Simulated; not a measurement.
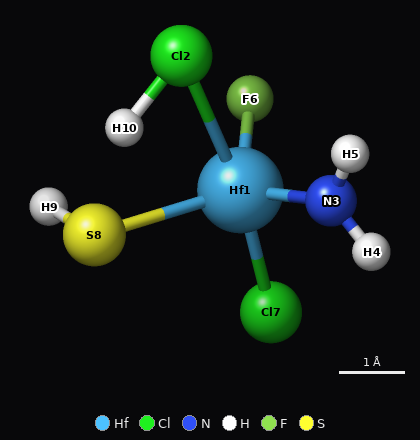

The structure as given in the input (ball-and-stick view, seen at a tilt; atoms are numbered from 1 in the order of the input). Sticks mark near contacts. Bond lengths as drawn: Cl–H 1.43 Å, Cl–Hf 2.35 to 2.81 Å, F–Hf 1.91 Å, Hf–N 2.00 Å, Hf–S 2.58 Å, H–N 1.02 Å and H–S 1.35 Å.

# Run report: HfNH₄SCl₂F, molecular dynamics (part 1 of 3)

HfNH₄SCl₂F, computed with RKS PBE0-D4/def2-SVP.

It belongs to a series of runs on one base structure; here: dynamics from the highest image of the converged band. Figures and captions count atoms from 1; the log counts them from 0 in places.

## The input
```yaml
crystal:
  periodic: [false, false, false]
  atoms:
    - { symbol: Hf, position_ang: [0.190014, -0.673181, -0.206104] }
    - { symbol: Cl, position_ang: [0.945139, 0.072036, 2.4002] }
    - { symbol: "N", position_ang: [1.965247, 0.111899, -0.697069] }
    - { symbol: H, position_ang: [2.414675, -0.019601, -1.601375] }
    - { symbol: H, position_ang: [2.484049, 0.802539, -0.159266] }
    - { symbol: F, position_ang: [-1.251804, 0.524288, 0.169014] }
    - { symbol: Cl, position_ang: [-0.418694, -1.616122, -2.268803] }
    - { symbol: S, position_ang: [0.547813, -2.827312, 1.166491] }
    - { symbol: H, position_ang: [-0.754988, -2.947366, 1.518344] }
    - { symbol: H, position_ang: [0.878049, -1.346977, 2.207468] }
basis:
  gaussian: { orbitals: def2-SVP }
hamiltonian:
  xc: pbe0
  dispersion: d4
md:
  timestep: 0.5
  n_steps: 200
  ensemble: nve
  temperature: 100.0
  initial_velocities: maxwell_boltzmann
  seed: 7774
```

Launch command:
```bash
dft run input.yaml --threads 4 --pin off --max-ram 5120MiB --backend cpu --events-out ev --progress --plain --runs-dir out
```

## The program's output
```
Engine: dft, x86_64-unknown-linux-gnu
Functional definition: PBE0
  parameter a = 0.25
  parameter kappa = 0.804
  parameter beta = 0.06672455060314922
  exchange = (1 - a)*pbe_x(kappa = kappa, mu = beta*pi^2/3) + a*exact_x
  correlation = pbe_c(beta = beta)
1380 factors; integrals over basis functions are off by at most 3.0e-4 eV
mean field evaluation 1: about -41427.1426 eV, gradient 6.5e1 eV
mean field evaluation 2: about -41393.3750 eV, gradient 1.4e2 eV
mean field evaluation 4: about -41435.4769 eV, gradient 5.5e0 eV
mean field evaluation 8: about -41435.6147 eV, gradient 4.5e-1 eV
mean field evaluation 16: about -41435.6151 eV, gradient 7.9e-5 eV
mean field -41435.61513679 eV, -1522.7307702084 hartree, gradient 7.9e-5 eV, S^2 0.000000; 0 other end points of the search recorded, 0 dependent functions left out
the calculation of the forces begins
reference -41435.61519580 eV, -1522.7307723769 hartree; 41, 41 occupied and 93, 93 virtual orbitals, 1380 factors
md step     0: t =     0.00 fs  T =   100.0 K  F+E_penalty+E_count = -41435.88407307 eV  E_kin = 0.103408 eV  conserved = -41435.78066507 eV  (29 SCF iters)
these checks for a lower state are left out or cut short: starts, cluster_reference, orbital_swaps, neighbouring_geometries, increment
1380 factors; integrals over basis functions are off by at most 3.0e-4 eV
mean field -41435.61356931 eV, -1522.7307126044 hartree, gradient 1.4e-5 eV, S^2 0.000000; 0 other end points of the search recorded, 0 dependent functions left out
the calculation of the forces begins
reference -41435.61362831 eV, -1522.7307147726 hartree; 41, 41 occupied and 93, 93 virtual orbitals, 1380 factors
md step     1: t =     0.50 fs  T =    98.5 K  F+E_penalty+E_count = -41435.88252947 eV  E_kin = 0.101891 eV  conserved = -41435.78063867 eV  (32 SCF iters)
[... from here on the SCF iterations and repeated set-up lines of each step are left out, up to the last step ...]
md step     2: t =     1.00 fs  T =    94.6 K  F+E_penalty+E_count = -41435.87841842 eV  E_kin = 0.097850 eV  conserved = -41435.78056873 eV  (32 SCF iters)
md step     3: t =     1.50 fs  T =    89.3 K  F+E_penalty+E_count = -41435.87284399 eV  E_kin = 0.092359 eV  conserved = -41435.78048496 eV  (32 SCF iters)
md step     4: t =     2.00 fs  T =    83.9 K  F+E_penalty+E_count = -41435.86713665 eV  E_kin = 0.086720 eV  conserved = -41435.78041705 eV  (32 SCF iters)
md step     5: t =     2.50 fs  T =    79.3 K  F+E_penalty+E_count = -41435.86238179 eV  E_kin = 0.081996 eV  conserved = -41435.78038553 eV  (32 SCF iters)
md step     6: t =     3.00 fs  T =    76.1 K  F+E_penalty+E_count = -41435.85909378 eV  E_kin = 0.078697 eV  conserved = -41435.78039629 eV  (32 SCF iters)
md step     7: t =     3.50 fs  T =    74.2 K  F+E_penalty+E_count = -41435.85711831 eV  E_kin = 0.076678 eV  conserved = -41435.78044049 eV  (33 SCF iters)
md step     8: t =     4.00 fs  T =    72.8 K  F+E_penalty+E_count = -41435.85577448 eV  E_kin = 0.075278 eV  conserved = -41435.78049686 eV  (33 SCF iters)
md step     9: t =     4.50 fs  T =    71.2 K  F+E_penalty+E_count = -41435.85419426 eV  E_kin = 0.073656 eV  conserved = -41435.78053819 eV  (33 SCF iters)
md step    10: t =     5.00 fs  T =    68.9 K  F+E_penalty+E_count = -41435.85175234 eV  E_kin = 0.071211 eV  conserved = -41435.78054143 eV  (33 SCF iters)
md step    11: t =     5.50 fs  T =    65.7 K  F+E_penalty+E_count = -41435.84842001 eV  E_kin = 0.067920 eV  conserved = -41435.78050001 eV  (33 SCF iters)
md step    12: t =     6.00 fs  T =    62.3 K  F+E_penalty+E_count = -41435.84485533 eV  E_kin = 0.064424 eV  conserved = -41435.78043166 eV  (33 SCF iters)
md step    13: t =     6.50 fs  T =    59.7 K  F+E_penalty+E_count = -41435.84212114 eV  E_kin = 0.061748 eV  conserved = -41435.78037290 eV  (33 SCF iters)
md step    14: t =     7.00 fs  T =    58.8 K  F+E_penalty+E_count = -41435.84112052 eV  E_kin = 0.060760 eV  conserved = -41435.78036003 eV  (33 SCF iters)
md step    15: t =     7.50 fs  T =    59.6 K  F+E_penalty+E_count = -41435.84204701 eV  E_kin = 0.061642 eV  conserved = -41435.78040538 eV  (33 SCF iters)
md step    16: t =     8.00 fs  T =    61.6 K  F+E_penalty+E_count = -41435.84419687 eV  E_kin = 0.063708 eV  conserved = -41435.78048865 eV  (33 SCF iters)
md step    17: t =     8.50 fs  T =    63.5 K  F+E_penalty+E_count = -41435.84627747 eV  E_kin = 0.065709 eV  conserved = -41435.78056886 eV  (30 SCF iters)
md step    18: t =     9.00 fs  T =    64.2 K  F+E_penalty+E_count = -41435.84702857 eV  E_kin = 0.066419 eV  conserved = -41435.78060966 eV  (33 SCF iters)
md step    19: t =     9.50 fs  T =    63.0 K  F+E_penalty+E_count = -41435.84578823 eV  E_kin = 0.065192 eV  conserved = -41435.78059654 eV  (33 SCF iters)
md step    20: t =    10.00 fs  T =    60.1 K  F+E_penalty+E_count = -41435.84272421 eV  E_kin = 0.062184 eV  conserved = -41435.78054059 eV  (33 SCF iters)
md step    21: t =    10.50 fs  T =    56.3 K  F+E_penalty+E_count = -41435.83867514 eV  E_kin = 0.058206 eV  conserved = -41435.78046877 eV  (33 SCF iters)
md step    22: t =    11.00 fs  T =    52.5 K  F+E_penalty+E_count = -41435.83474272 eV  E_kin = 0.054333 eV  conserved = -41435.78040952 eV  (26 SCF iters)
md step    23: t =    11.50 fs  T =    49.8 K  F+E_penalty+E_count = -41435.83184367 eV  E_kin = 0.051461 eV  conserved = -41435.78038311 eV  (26 SCF iters)
md step    24: t =    12.00 fs  T =    48.3 K  F+E_penalty+E_count = -41435.83038570 eV  E_kin = 0.049989 eV  conserved = -41435.78039634 eV  (33 SCF iters)
md step    25: t =    12.50 fs  T =    48.1 K  F+E_penalty+E_count = -41435.83015774 eV  E_kin = 0.049717 eV  conserved = -41435.78044112 eV  (33 SCF iters)
md step    26: t =    13.00 fs  T =    48.3 K  F+E_penalty+E_count = -41435.83045570 eV  E_kin = 0.049958 eV  conserved = -41435.78049791 eV  (33 SCF iters)
md step    27: t =    13.50 fs  T =    48.2 K  F+E_penalty+E_count = -41435.83040180 eV  E_kin = 0.049862 eV  conserved = -41435.78053973 eV  (33 SCF iters)
md step    28: t =    14.00 fs  T =    47.2 K  F+E_penalty+E_count = -41435.82936844 eV  E_kin = 0.048826 eV  conserved = -41435.78054205 eV  (33 SCF iters)
md step    29: t =    14.50 fs  T =    45.3 K  F+E_penalty+E_count = -41435.82735098 eV  E_kin = 0.046855 eV  conserved = -41435.78049561 eV  (33 SCF iters)
md step    30: t =    15.00 fs  T =    43.2 K  F+E_penalty+E_count = -41435.82509990 eV  E_kin = 0.044685 eV  conserved = -41435.78041508 eV  (33 SCF iters)
md step    31: t =    15.50 fs  T =    42.1 K  F+E_penalty+E_count = -41435.82387912 eV  E_kin = 0.043542 eV  conserved = -41435.78033758 eV  (33 SCF iters)
md step    32: t =    16.00 fs  T =    43.1 K  F+E_penalty+E_count = -41435.82488867 eV  E_kin = 0.044583 eV  conserved = -41435.78030532 eV  (33 SCF iters)
md step    33: t =    16.50 fs  T =    46.7 K  F+E_penalty+E_count = -41435.82862220 eV  E_kin = 0.048282 eV  conserved = -41435.78034005 eV  (33 SCF iters)
md step    34: t =    17.00 fs  T =    52.3 K  F+E_penalty+E_count = -41435.83453800 eV  E_kin = 0.054110 eV  conserved = -41435.78042840 eV  (33 SCF iters)
md step    35: t =    17.50 fs  T =    58.7 K  F+E_penalty+E_count = -41435.84126373 eV  E_kin = 0.060734 eV  conserved = -41435.78052935 eV  (33 SCF iters)
md step    36: t =    18.00 fs  T =    64.4 K  F+E_penalty+E_count = -41435.84722122 eV  E_kin = 0.066622 eV  conserved = -41435.78059887 eV  (30 SCF iters)
md step    37: t =    18.50 fs  T =    68.4 K  F+E_penalty+E_count = -41435.85130456 eV  E_kin = 0.070692 eV  conserved = -41435.78061289 eV  (34 SCF iters)
md step    38: t =    19.00 fs  T =    70.3 K  F+E_penalty+E_count = -41435.85326114 eV  E_kin = 0.072686 eV  conserved = -41435.78057538 eV  (33 SCF iters)
md step    39: t =    19.50 fs  T =    70.7 K  F+E_penalty+E_count = -41435.85364688 eV  E_kin = 0.073136 eV  conserved = -41435.78051053 eV  (33 SCF iters)
md step    40: t =    20.00 fs  T =    70.6 K  F+E_penalty+E_count = -41435.85346037 eV  E_kin = 0.073012 eV  conserved = -41435.78044816 eV  (33 SCF iters)
md step    41: t =    20.50 fs  T =    70.8 K  F+E_penalty+E_count = -41435.85367054 eV  E_kin = 0.073258 eV  conserved = -41435.78041301 eV  (33 SCF iters)
md step    42: t =    21.00 fs  T =    72.0 K  F+E_penalty+E_count = -41435.85482600 eV  E_kin = 0.074409 eV  conserved = -41435.78041694 eV  (33 SCF iters)
md step    43: t =    21.50 fs  T =    73.9 K  F+E_penalty+E_count = -41435.85686417 eV  E_kin = 0.076407 eV  conserved = -41435.78045731 eV  (33 SCF iters)
md step    44: t =    22.00 fs  T =    76.0 K  F+E_penalty+E_count = -41435.85915426 eV  E_kin = 0.078636 eV  conserved = -41435.78051782 eV  (33 SCF iters)
md step    45: t =    22.50 fs  T =    77.5 K  F+E_penalty+E_count = -41435.86075374 eV  E_kin = 0.080180 eV  conserved = -41435.78057365 eV  (33 SCF iters)
md step    46: t =    23.00 fs  T =    77.6 K  F+E_penalty+E_count = -41435.86080092 eV  E_kin = 0.080202 eV  conserved = -41435.78059936 eV  (33 SCF iters)
md step    47: t =    23.50 fs  T =    75.8 K  F+E_penalty+E_count = -41435.85891384 eV  E_kin = 0.078334 eV  conserved = -41435.78057943 eV  (34 SCF iters)
md step    48: t =    24.00 fs  T =    72.4 K  F+E_penalty+E_count = -41435.85542333 eV  E_kin = 0.074905 eV  conserved = -41435.78051842 eV  (33 SCF iters)
md step    49: t =    24.50 fs  T =    68.5 K  F+E_penalty+E_count = -41435.85128918 eV  E_kin = 0.070846 eV  conserved = -41435.78044323 eV  (33 SCF iters)
md step    50: t =    25.00 fs  T =    65.1 K  F+E_penalty+E_count = -41435.84767939 eV  E_kin = 0.067288 eV  conserved = -41435.78039115 eV  (33 SCF iters)
md step    51: t =    25.50 fs  T =    62.9 K  F+E_penalty+E_count = -41435.84539977 eV  E_kin = 0.065012 eV  conserved = -41435.78038821 eV  (33 SCF iters)
md step    52: t =    26.00 fs  T =    62.0 K  F+E_penalty+E_count = -41435.84450029 eV  E_kin = 0.064068 eV  conserved = -41435.78043227 eV  (33 SCF iters)
md step    53: t =    26.50 fs  T =    61.7 K  F+E_penalty+E_count = -41435.84430716 eV  E_kin = 0.063813 eV  conserved = -41435.78049443 eV  (33 SCF iters)
md step    54: t =    27.00 fs  T =    61.2 K  F+E_penalty+E_count = -41435.84385873 eV  E_kin = 0.063320 eV  conserved = -41435.78053828 eV  (33 SCF iters)
md step    55: t =    27.50 fs  T =    59.9 K  F+E_penalty+E_count = -41435.84246315 eV  E_kin = 0.061922 eV  conserved = -41435.78054073 eV  (30 SCF iters)
md step    56: t =    28.00 fs  T =    57.6 K  F+E_penalty+E_count = -41435.84005541 eV  E_kin = 0.059552 eV  conserved = -41435.78050329 eV  (33 SCF iters)
md step    57: t =    28.50 fs  T =    54.9 K  F+E_penalty+E_count = -41435.83719270 eV  E_kin = 0.056747 eV  conserved = -41435.78044557 eV  (33 SCF iters)
md step    58: t =    29.00 fs  T =    52.6 K  F+E_penalty+E_count = -41435.83475673 eV  E_kin = 0.054363 eV  conserved = -41435.78039376 eV  (33 SCF iters)
md step    59: t =    29.50 fs  T =    51.4 K  F+E_penalty+E_count = -41435.83354622 eV  E_kin = 0.053177 eV  conserved = -41435.78036882 eV  (33 SCF iters)
md step    60: t =    30.00 fs  T =    51.8 K  F+E_penalty+E_count = -41435.83394369 eV  E_kin = 0.053563 eV  conserved = -41435.78038023 eV  (33 SCF iters)
md step    61: t =    30.50 fs  T =    53.5 K  F+E_penalty+E_count = -41435.83576398 eV  E_kin = 0.055340 eV  conserved = -41435.78042402 eV  (33 SCF iters)
md step    62: t =    31.00 fs  T =    55.9 K  F+E_penalty+E_count = -41435.83831407 eV  E_kin = 0.057829 eV  conserved = -41435.78048515 eV  (33 SCF iters)
md step    63: t =    31.50 fs  T =    58.1 K  F+E_penalty+E_count = -41435.84063408 eV  E_kin = 0.060093 eV  conserved = -41435.78054112 eV  (33 SCF iters)
md step    64: t =    32.00 fs  T =    59.3 K  F+E_penalty+E_count = -41435.84185314 eV  E_kin = 0.061284 eV  conserved = -41435.78056868 eV  (33 SCF iters)
md step    65: t =    32.50 fs  T =    59.0 K  F+E_penalty+E_count = -41435.84155243 eV  E_kin = 0.061000 eV  conserved = -41435.78055292 eV  (33 SCF iters)
md step    66: t =    33.00 fs  T =    57.5 K  F+E_penalty+E_count = -41435.83999177 eV  E_kin = 0.059496 eV  conserved = -41435.78049600 eV  (34 SCF iters)
md step    67: t =    33.50 fs  T =    55.7 K  F+E_penalty+E_count = -41435.83806155 eV  E_kin = 0.057640 eV  conserved = -41435.78042181 eV  (33 SCF iters)
md step    68: t =    34.00 fs  T =    54.7 K  F+E_penalty+E_count = -41435.83690879 eV  E_kin = 0.056542 eV  conserved = -41435.78036675 eV  (33 SCF iters)
md step    69: t =    34.50 fs  T =    55.1 K  F+E_penalty+E_count = -41435.83737432 eV  E_kin = 0.057013 eV  conserved = -41435.78036143 eV  (33 SCF iters)
md step    70: t =    35.00 fs  T =    57.2 K  F+E_penalty+E_count = -41435.83953225 eV  E_kin = 0.059122 eV  conserved = -41435.78041039 eV  (34 SCF iters)
md step    71: t =    35.50 fs  T =    60.1 K  F+E_penalty+E_count = -41435.84262252 eV  E_kin = 0.062134 eV  conserved = -41435.78048879 eV  (34 SCF iters)
md step    72: t =    36.00 fs  T =    62.7 K  F+E_penalty+E_count = -41435.84543278 eV  E_kin = 0.064876 eV  conserved = -41435.78055653 eV  (34 SCF iters)
md step    73: t =    36.50 fs  T =    64.1 K  F+E_penalty+E_count = -41435.84690688 eV  E_kin = 0.066325 eV  conserved = -41435.78058233 eV  (34 SCF iters)
md step    74: t =    37.00 fs  T =    63.9 K  F+E_penalty+E_count = -41435.84662772 eV  E_kin = 0.066069 eV  conserved = -41435.78055864 eV  (31 SCF iters)
md step    75: t =    37.50 fs  T =    62.3 K  F+E_penalty+E_count = -41435.84494370 eV  E_kin = 0.064443 eV  conserved = -41435.78050096 eV  (34 SCF iters)
md step    76: t =    38.00 fs  T =    60.2 K  F+E_penalty+E_count = -41435.84273898 eV  E_kin = 0.062303 eV  conserved = -41435.78043620 eV  (34 SCF iters)
md step    77: t =    38.50 fs  T =    58.6 K  F+E_penalty+E_count = -41435.84101934 eV  E_kin = 0.060630 eV  conserved = -41435.78038931 eV  (34 SCF iters)
md step    78: t =    39.00 fs  T =    58.2 K  F+E_penalty+E_count = -41435.84051939 eV  E_kin = 0.060145 eV  conserved = -41435.78037472 eV  (34 SCF iters)
md step    79: t =    39.50 fs  T =    59.1 K  F+E_penalty+E_count = -41435.84146940 eV  E_kin = 0.061075 eV  conserved = -41435.78039407 eV  (35 SCF iters)
md step    80: t =    40.00 fs  T =    61.0 K  F+E_penalty+E_count = -41435.84356672 eV  E_kin = 0.063129 eV  conserved = -41435.78043748 eV  (35 SCF iters)
md step    81: t =    40.50 fs  T =    63.5 K  F+E_penalty+E_count = -41435.84613243 eV  E_kin = 0.065645 eV  conserved = -41435.78048732 eV  (35 SCF iters)
md step    82: t =    41.00 fs  T =    65.6 K  F+E_penalty+E_count = -41435.84839488 eV  E_kin = 0.067872 eV  conserved = -41435.78052249 eV  (34 SCF iters)
md step    83: t =    41.50 fs  T =    67.0 K  F+E_penalty+E_count = -41435.84981754 eV  E_kin = 0.069291 eV  conserved = -41435.78052672 eV  (33 SCF iters)
md step    84: t =    42.00 fs  T =    67.6 K  F+E_penalty+E_count = -41435.85035002 eV  E_kin = 0.069854 eV  conserved = -41435.78049600 eV  (34 SCF iters)
md step    85: t =    42.50 fs  T =    67.7 K  F+E_penalty+E_count = -41435.85047776 eV  E_kin = 0.070033 eV  conserved = -41435.78044464 eV  (33 SCF iters)
md step    86: t =    43.00 fs  T =    68.3 K  F+E_penalty+E_count = -41435.85099680 eV  E_kin = 0.070597 eV  conserved = -41435.78040026 eV  (34 SCF iters)
md step    87: t =    43.50 fs  T =    69.8 K  F+E_penalty+E_count = -41435.85258888 eV  E_kin = 0.072200 eV  conserved = -41435.78038891 eV  (34 SCF iters)
md step    88: t =    44.00 fs  T =    72.5 K  F+E_penalty+E_count = -41435.85542461 eV  E_kin = 0.075006 eV  conserved = -41435.78041857 eV  (34 SCF iters)
md step    89: t =    44.50 fs  T =    76.0 K  F+E_penalty+E_count = -41435.85904843 eV  E_kin = 0.078577 eV  conserved = -41435.78047174 eV  (33 SCF iters)
md step    90: t =    45.00 fs  T =    79.4 K  F+E_penalty+E_count = -41435.86264031 eV  E_kin = 0.082123 eV  conserved = -41435.78051739 eV  (33 SCF iters)
md step    91: t =    45.50 fs  T =    82.2 K  F+E_penalty+E_count = -41435.86548726 eV  E_kin = 0.084957 eV  conserved = -41435.78053033 eV  (32 SCF iters)
md step    92: t =    46.00 fs  T =    84.0 K  F+E_penalty+E_count = -41435.86737005 eV  E_kin = 0.086864 eV  conserved = -41435.78050617 eV  (32 SCF iters)
```

Time and hardware: the PBE0-D4/def2-SVP dynamics run behind this (10 atoms in its input) needed 8.3 min (wall time) on 4 threads of Intel Xeon Platinum 8488C (Sapphire Rapids), with a peak memory of 0.4 GiB. The host was shared, so the time is rough. The program was a development build.
